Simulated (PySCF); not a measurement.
# C$_{4}$H$_{8}$F$_{3}$N (SMILES CN(C)CC(F)(F)F): what the fields show

Input

```
{"job": {"kind": "sp", "xc": "wB97X", "basis": "ma-def2-TZVP", "d3": "d3bj", "grid": 2}, "charge": 0, "multiplicity": 1}
C     -1.371847    -0.969873    -0.038255
N     -0.633510     0.186148     0.400650
C     -0.884840     1.382560    -0.360360
C      0.701983    -0.027751     0.856497
C      1.750488    -0.385288    -0.186999
F      1.445321    -1.509908    -0.844727
F      2.940986    -0.571815     0.394516
F      1.897880     0.579972    -1.102668
H     -1.192384    -1.813389     0.645912
H     -2.451088    -0.745918    -0.015997
H     -1.121587    -1.311472    -1.063821
H     -1.964221     1.606293    -0.345217
H     -0.360706     2.236273     0.095902
H     -0.570131     1.325021    -1.422881
H      0.720670    -0.843055     1.599029
H      1.076328     0.878320     1.362181
```

Run with:

```sh
OMP_NUM_THREADS=1 python redox_run.py task.json out
```

Geometry: PBE0-D3(BJ)/def2-SVP.

All numbers below come from DFT single point, gas phase, functional wB97X in PySCF 2.14.0, density-fitted response routines.

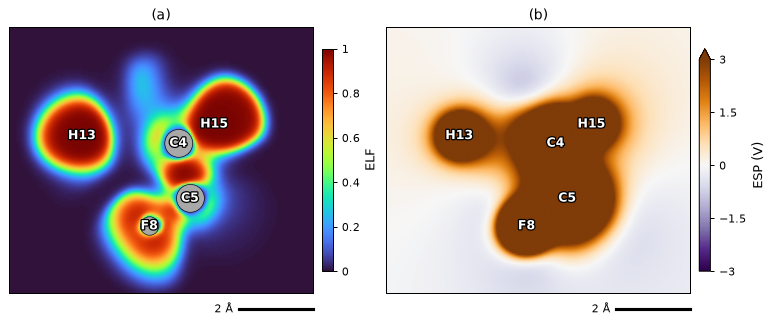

Figure 1. (a) ELF; (b) electrostatic potential on the plane of atoms C5, C4 and H15. Grey discs cover the atomic cores in the ELF map.

What do the fields say about this system?

Answer. Atoms in the plane: C, F and H. C–F (1.34 Å): the ELF peaks at about 0.85 between the atoms: a shared but strongly polarised pair. C–C (1.52 Å): the ELF peaks at about 1 between the atoms: a covalent bond. C–H (1.10 Å): the ELF climbs to about 1 towards the hydrogen, as it does in any bond to H: a covalent bond by its length. The ELF also peaks beside F8, away from the bonds: lone-pair regions. In this plane, outside the dense part of the molecule, the potential is most negative (−0.7 V) near N2, which lies off the plane.

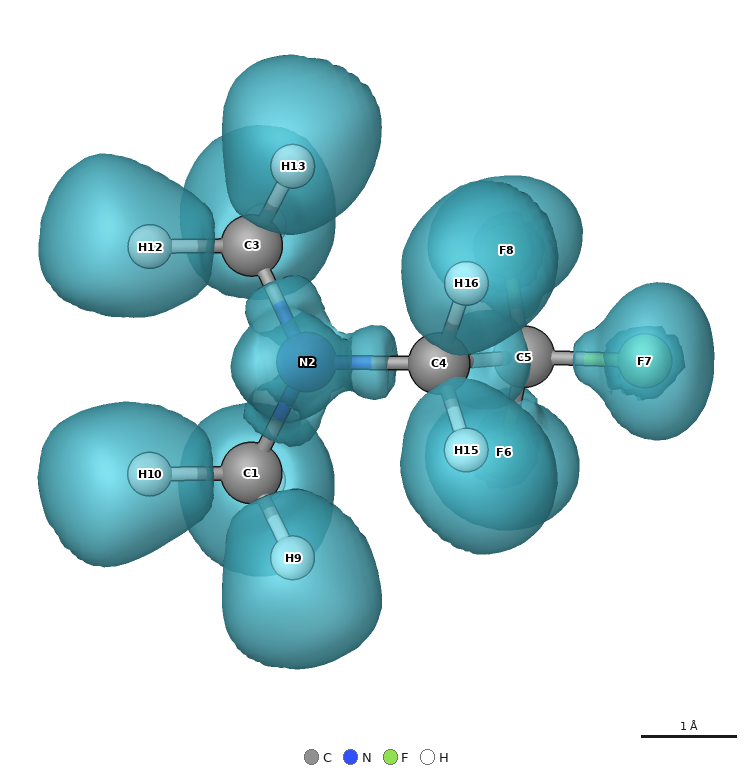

Figure 2. Isosurface of the ELF at 0.75 (cyan), seen across its widest extent. Only the valence region is drawn (cores and ρ < 0.01 e/Å³ removed).

Identify the bonds, lone pairs and shells in this picture.

Answer. The ELF exceeds this value in one region between bonded C–C atoms (shared pairs), eight regions around hydrogen nuclei, three regions on F in which the atom's valence shell and bonds are merged and one region on N in which the atom's valence shell and bonds are merged.


 C–N (1.43 Å): the ELF peaks at about 0.90 between the atoms; localised, covalent bonding.

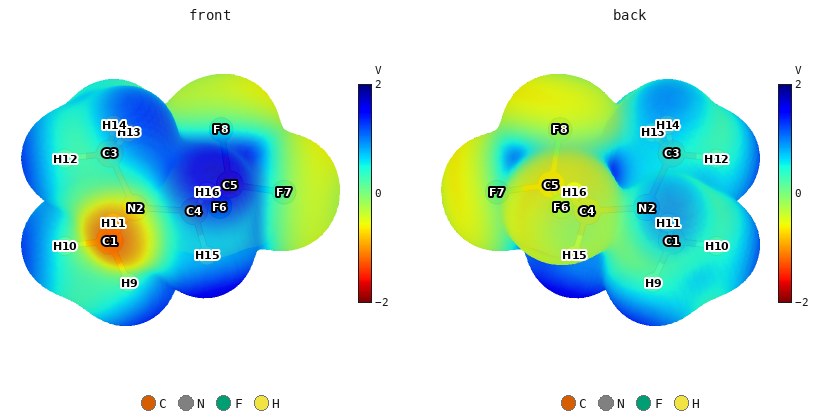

Figure 3. The molecular electrostatic potential painted on the density surface at 0.004 e/bohr³, seen from the front and from behind; the colour scale runs from red (negative) to blue (positive).

Which sites attract a positive test charge, and which a negative one?

Answer. A positive charge is drawn to the negative regions and a negative charge to the positive ones. The most negative region (about −1.1 V) lies over N2, the most positive (about +1.6 V) over H15 and H16. N2 is a likely acceptor of a hydrogen bond.

What dipole moment does the calculation give?

Answer. Its dipole moment is 1.86 D.

Time and hardware: the PySCF run behind this (16 atoms in its input) took 44 s of wall time on one thread of Arm Neoverse V1, with a peak memory of 1.4 GiB. The host was shared with other jobs.
